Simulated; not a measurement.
**Geometry relaxation of BH$_{5}$O$_{2}$ (part 1 of 2)**

System: BH$_{5}$O$_{2}$.
Method: RKS revPBE-D4/def2-SVP.

The input holds or restrains some coordinates. It belongs to a series of runs on one base structure; here: pulled along the bonds that form and break, towards end B. Figures and captions count atoms from 1; the log counts them from 0 in places.

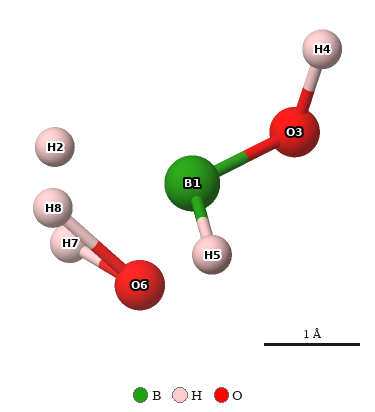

Fig. 1: The structure as given in the input (ball-and-stick view, seen at a tilt; atoms are numbered from 1 in the order of the input). Bond lengths as drawn: B–H 1.19 Å, B–O 1.41 Å and H–O 1.01 to 1.26 Å.

## Input
```yaml
crystal:
  periodic: [false, false, false]
  atoms:
    - { symbol: B, position_ang: [0.0, 0.0, 0.0] }
    - { symbol: H, position_ang: [0.0, 0.0, 1.54] }
    - { symbol: O, position_ang: [1.2211, 0.0, -0.705] }
    - { symbol: H, position_ang: [1.5209, -0.9519, -0.8599] }
    - { symbol: H, position_ang: [-1.0305, 0.0, -0.595] }
    - { symbol: O, position_ang: [0.0766, 1.621, 0.5392] }
    - { symbol: H, position_ang: [0.4753, 1.6492, 1.4668] }
    - { symbol: H, position_ang: [0.0407, 0.8604, 1.537] }
basis:
  gaussian: { orbitals: def2-SVP }
hamiltonian:
  xc: revpbe
  dispersion: d4
relax:
  f_tol: 0.15
  max_steps: 25
  restrain:
    - { distance: [0, 5], at: 1.41, k: 30.0 }
    - { distance: [7, 1], at: 0.66, k: 30.0 }
    - { distance: [0, 1], at: 2.39, k: 30.0 }
    - { distance: [7, 5], at: 2.21, k: 30.0 }
output:
  orbitals: {}
```

Launched with:
```bash
dft run input.yaml --threads 2 --pin off --max-ram 3072MiB --backend cpu --events-out ev --progress --plain --runs-dir out
```

## Log
```
The last accepted step is kept in [file] (removed where the run ends without a failure and the disk answers)
Engine: dft, aarch64-unknown-linux-gnu
Functional definition: revPBE
  parameter kappa = 1.245
  parameter beta = 0.06672455060314922
  exchange = pbe_x(kappa = kappa, mu = beta*pi^2/3)
  correlation = pbe_c(beta = beta)
730 factors; their error is unknown
mean field evaluation 1: about -4835.7693 eV, gradient 6.3e1 eV
mean field evaluation 2: about -4790.0777 eV, gradient 1.6e2 eV
mean field evaluation 4: about -4842.8570 eV, gradient 1.1e1 eV
mean field evaluation 8: about -4843.1614 eV, gradient 2.6e-1 eV
mean field evaluation 16: about -4843.1409 eV, gradient 2.7e-5 eV
mean field -4843.14090746 eV, -177.9821455502 hartree, gradient 2.7e-5 eV, S^2 0.000000; 0 other end points of the search recorded, 0 dependent functions left out
the calculation of the forces begins
reference -4843.14094395 eV, -177.9821468911 hartree; 13, 13 occupied and 54, 54 virtual orbitals, 730 factors
relax step   1: F+E_penalty+E_count = -4843.46614325 eV  Δ(F+E_penalty+E_count) = +0.000e0 eV  max|allowed force component| = 4.167e0 eV/Å  E_restraint = 26.47214069 eV  max|allowed force component, restraints' pulls added| = 2.636e1 eV/Å  Δτ_max = 0.0000 Å  (26 SCF iters, accepted)
  distance B 0 - O 5 = 1.7100 Å
  distance H 7 - H 1 = 0.8614 Å
  distance B 0 - H 1 = 1.5400 Å
  distance H 7 - O 5 = 1.2552 Å
these checks for a lower state are left out or cut short: starts, cluster_reference, orbital_swaps, neighbouring_geometries, increment
730 factors; their error is unknown
mean field -4844.59599519 eV, -178.0356190381 hartree, gradient 1.3e-5 eV, S^2 0.000000; 0 other end points of the search recorded, 0 dependent functions left out
[... from here on the field's lines of each further geometry are left out, up to the last ...]
relax step   2: F+E_penalty+E_count = -4844.92284917 eV  Δ(F+E_penalty+E_count) = -1.457e0 eV  max|allowed force component| = 5.593e0 eV/Å  E_restraint = 11.63609458 eV  max|allowed force component, restraints' pulls added| = 1.661e1 eV/Å  Δτ_max = 0.1999 Å  (34 SCF iters, accepted)
relax step   3: F+E_penalty+E_count = -4846.40207388 eV  Δ(F+E_penalty+E_count) = -1.479e0 eV  max|allowed force component| = 4.824e0 eV/Å  E_restraint = 3.03886296 eV  max|allowed force component, restraints' pulls added| = 9.451e0 eV/Å  Δτ_max = 0.1949 Å  (32 SCF iters, accepted)
relax step   4: F+E_penalty+E_count = -4847.65114761 eV  Δ(F+E_penalty+E_count) = -1.249e0 eV  max|allowed force component| = 3.418e0 eV/Å  E_restraint = 0.17438870 eV  max|allowed force component, restraints' pulls added| = 3.031e0 eV/Å  Δτ_max = 0.1949 Å  (31 SCF iters, accepted)
relax step   5: F+E_penalty+E_count = -4847.97546324 eV  Δ(F+E_penalty+E_count) = -3.243e-1 eV  max|allowed force component| = 1.322e0 eV/Å  E_restraint = 0.13598658 eV  max|allowed force component, restraints' pulls added| = 2.341e0 eV/Å  Δτ_max = 0.2000 Å  (27 SCF iters, accepted)
relax step   6: F+E_penalty+E_count = -4848.10668690 eV  Δ(F+E_penalty+E_count) = -1.312e-1 eV  max|allowed force component| = 1.287e0 eV/Å  E_restraint = 0.40424494 eV  max|allowed force component, restraints' pulls added| = 4.508e0 eV/Å  Δτ_max = 0.1921 Å  (27 SCF iters, rejected (line search))
relax step   7: F+E_penalty+E_count = -4848.13925550 eV  Δ(F+E_penalty+E_count) = -1.638e-1 eV  max|allowed force component| = 1.569e0 eV/Å  E_restraint = 0.07241197 eV  max|allowed force component, restraints' pulls added| = 7.851e-1 eV/Å  Δτ_max = 0.0935 Å  (27 SCF iters, accepted)
relax step   8: F+E_penalty+E_count = -4848.28386684 eV  Δ(F+E_penalty+E_count) = -1.446e-1 eV  max|allowed force component| = 1.498e0 eV/Å  E_restraint = 0.07658762 eV  max|allowed force component, restraints' pulls added| = 6.475e-1 eV/Å  Δτ_max = 0.0999 Å  (25 SCF iters, accepted)
relax step   9: F+E_penalty+E_count = -4848.43257233 eV  Δ(F+E_penalty+E_count) = -1.487e-1 eV  max|allowed force component| = 1.614e0 eV/Å  E_restraint = 0.07156190 eV  max|allowed force component, restraints' pulls added| = 1.184e0 eV/Å  Δτ_max = 0.1441 Å  (27 SCF iters, accepted)
relax step  10: F+E_penalty+E_count = -4848.56957282 eV  Δ(F+E_penalty+E_count) = -1.370e-1 eV  max|allowed force component| = 1.691e0 eV/Å  E_restraint = 0.06595693 eV  max|allowed force component, restraints' pulls added| = 4.426e-1 eV/Å  Δτ_max = 0.2000 Å  (32 SCF iters, accepted)
relax step  11: F+E_penalty+E_count = -4848.58849713 eV  Δ(F+E_penalty+E_count) = -1.892e-2 eV  max|allowed force component| = 1.790e0 eV/Å  E_restraint = 0.06336024 eV  max|allowed force component, restraints' pulls added| = 2.519e-1 eV/Å  Δτ_max = 0.1584 Å  (27 SCF iters, accepted)
relax step  12: F+E_penalty+E_count = -4848.59606227 eV  Δ(F+E_penalty+E_count) = -7.565e-3 eV  max|allowed force component| = 1.768e0 eV/Å  E_restraint = 0.06475621 eV  max|allowed force component, restraints' pulls added| = 2.201e-1 eV/Å  Δτ_max = 0.1252 Å  (26 SCF iters, accepted)
relax step  13: F+E_penalty+E_count = -4848.62836346 eV  Δ(F+E_penalty+E_count) = -3.230e-2 eV  max|allowed force component| = 9.262e-1 eV/Å  E_restraint = 0.11334522 eV  max|allowed force component, restraints' pulls added| = 1.670e0 eV/Å  Δτ_max = 0.1015 Å  (26 SCF iters, rejected (line search))
the calculation of the forces begins
reference -4848.29386561 eV, -178.1715132697 hartree; 13, 13 occupied and 54, 54 virtual orbitals, 730 factors
relax step  14: F+E_penalty+E_count = -4848.59827601 eV  Δ(F+E_penalty+E_count) = -2.214e-3 eV  max|allowed force component| = 1.844e0 eV/Å  E_restraint = 0.06250405 eV  max|allowed force component, restraints' pulls added| = 1.285e-1 eV/Å  Δτ_max = 0.0507 Å  (26 SCF iters, accepted)
```

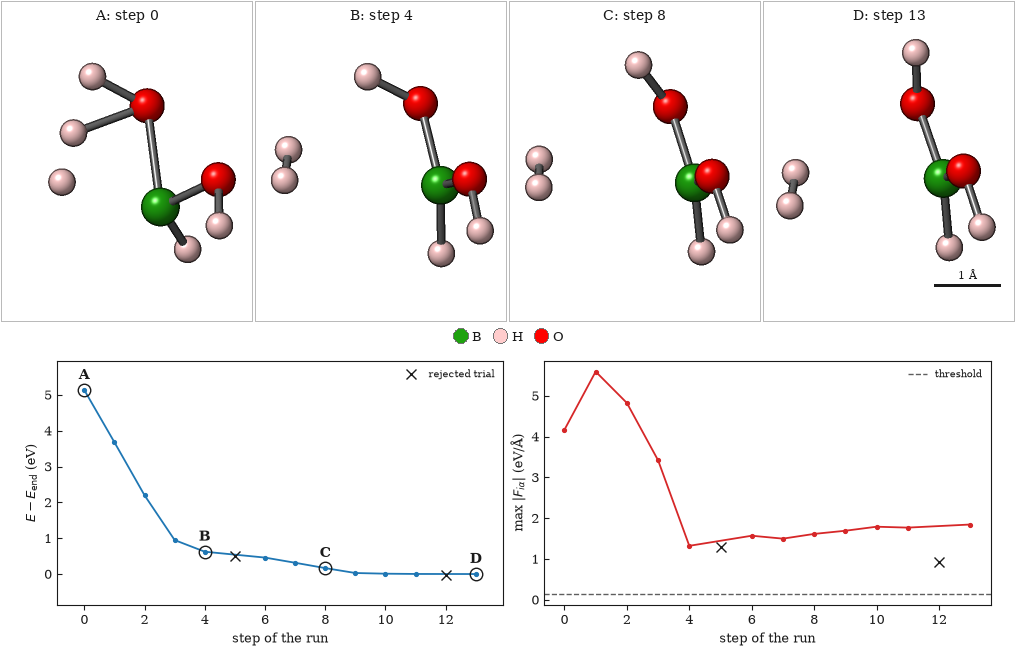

Fig. 2: Frames of the restrained relaxation (ball-and-stick view, seen at a tilt) above the curves, on which the letters mark them (the first geometry is step 0 here and step 1 in the log).

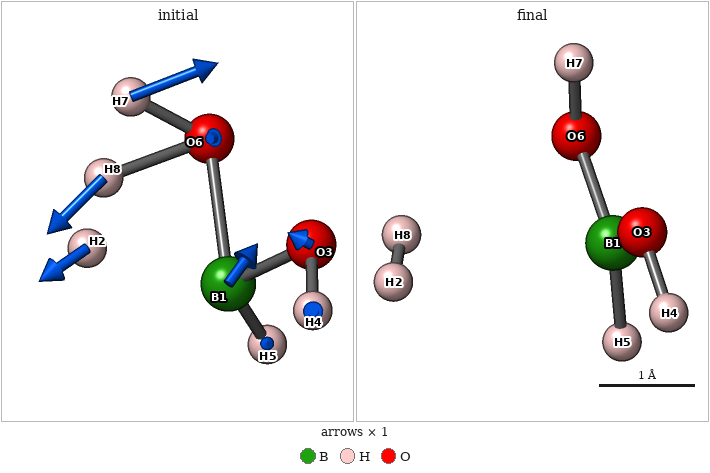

Fig. 3: Before (left) and after (right) the restrained relaxation, at one scale (ball-and-stick view, seen at a tilt). The blue arrows give the displacements, at true length. The largest move after the best rigid fit is that of H7, 1.00 Å. By element the largest moves are H 1.00 Å, B 0.57 Å, O 0.31 Å. Distances before and after: O6–H8 1.255 → 2.220 Å, B1–O6 1.710 → 1.390 Å, H2–H8 0.861 → 0.719 Å, B1–O3 1.410 → 1.372 Å. Among the angles that change: O3–B1–O6 96.8° → 119.3°, H5–B1–O6 101.3° → 117.5°, O3–B1–H5 120.0° → 123.1°. Over 13 geometry steps the energy falls by 5.132 eV. The largest force component goes from 4.2 to 1.8 eV/Å. The line search rejected the trial steps at points 5, 12 (counted from 0) and went back. (Atoms are counted from 1 in the order of the input.)

```
  distance B 0 - O 5 = 1.3899 Å
  distance H 7 - H 1 = 0.7194 Å
  distance B 0 - H 1 = 2.4014 Å
  distance H 7 - O 5 = 2.2202 Å
730 factors; their error is unknown
mean field -4848.29383059 eV, -178.1715119826 hartree, gradient 1.9e-5 eV, S^2 0.000000; 1 other end points of the search recorded, 0 dependent functions left out
the calculation of the forces begins
reference -4848.29386561 eV, -178.1715132697 hartree; 13, 13 occupied and 54, 54 virtual orbitals, 730 factors
Total energy: -4848.59831104 eV, -178.1827014327 hartree
Atom 0 at     0.085285     0.496506    -0.206755 Å, force    -0.169838     0.712837     0.003705 eV/Å
Atom 1 at    -0.041014    -0.452480     1.995585 Å, force     0.464962    -1.843846     0.291148 eV/Å
Atom 2 at     1.341904    -0.009615    -0.425480 Å, force     0.115539    -0.033586    -0.019012 eV/Å
Atom 3 at     1.312290    -0.879265    -0.859700 Å, force    -0.003470     0.006619     0.001029 eV/Å
Atom 4 at    -0.932850    -0.081475    -0.544500 Å, force    -0.000142     0.016054    -0.002316 eV/Å
Atom 5 at    -0.051467     1.750056     0.377773 Å, force     0.117954    -0.386744    -0.496125 eV/Å
Atom 6 at     0.828700     2.115773     0.592366 Å, force    -0.017953     0.013489     0.000782 eV/Å
Atom 7 at    -0.238748     0.239200     1.993811 Å, force    -0.507053     1.515177     0.220788 eV/Å
Dipole moment:     0.266727    -0.206437    -0.076055 e Å
```

## Trajectory as extended XYZ (Å, eV, eV/Å), 14 frames, from step=1 to step=14
```
8
Properties=species:S:1:pos:R:3:forces:R:3 step=1 energy=-4843.46614
B     0.0000    0.0000    0.0000    2.0305   3.8841   0.4865
H     0.0000    0.0000    1.5400   -0.1326  -4.1672   0.4321
O     1.2211    0.0000   -0.7050    0.0720  -2.8880   0.9314
H     1.5209   -0.9519   -0.8599   -0.3945   1.2985  -0.2251
H    -1.0305    0.0000   -0.5950   -0.9068  -1.0947   0.3499
O     0.0766    1.6210    0.5392   -0.2589   2.2005  -0.0890
H     0.4753    1.6492    1.4668    2.2787   3.7381  -1.5102
H     0.0407    0.8604    1.5370   -2.6883  -2.9712  -0.3755
8
Properties=species:S:1:pos:R:3:forces:R:3 step=2 energy=-4844.92285
B     0.0121    0.1191   -0.1185    2.2397   5.5927  -0.0805
H    -0.0010   -0.0365    1.7365   -0.0534  -2.5746   1.1520
O     1.2489   -0.0133   -0.7171   -0.1644  -2.0248   1.1683
H     1.5151   -0.9535   -0.8624   -0.2354   0.3846  -0.5008
H    -1.0502   -0.0123   -0.6056   -1.0096  -1.3956   0.2469
O     0.0890    1.6704    0.4218    0.4193  -0.1793   1.3555
H     0.4793    1.6771    1.4132   -0.0001   1.6263  -3.7409
H     0.0109    0.7277    1.6553   -1.1960  -1.4294   0.3994
8
Properties=species:S:1:pos:R:3:forces:R:3 step=3 energy=-4846.40207
B     0.0349    0.2767   -0.2308    0.7549   4.8243  -0.1365
H    -0.0046   -0.0789    1.8794    0.0121  -3.8353   1.2676
O     1.2620   -0.0273   -0.7068    0.6999  -1.3864   0.6116
H     1.5071   -0.9594   -0.8680   -0.3911   0.0449  -0.4224
H    -1.0622   -0.0343   -0.6004   -0.2589  -0.9995   0.2402
O     0.1132    1.7069    0.3089    0.3536  -1.3427   2.4196
H     0.4607    1.6860    1.3392   -0.6170   0.8648  -4.3540
H    -0.0071    0.6089    1.8016   -0.5534   1.8298   0.3738
```

Run time: the revPBE-D4/def2-SVP relaxation behind this (8 atoms in its input) took 9 s on 2 threads of Arm Neoverse V2, with a peak memory of 0.11 GiB. The host was shared with other jobs. The program was a development build.
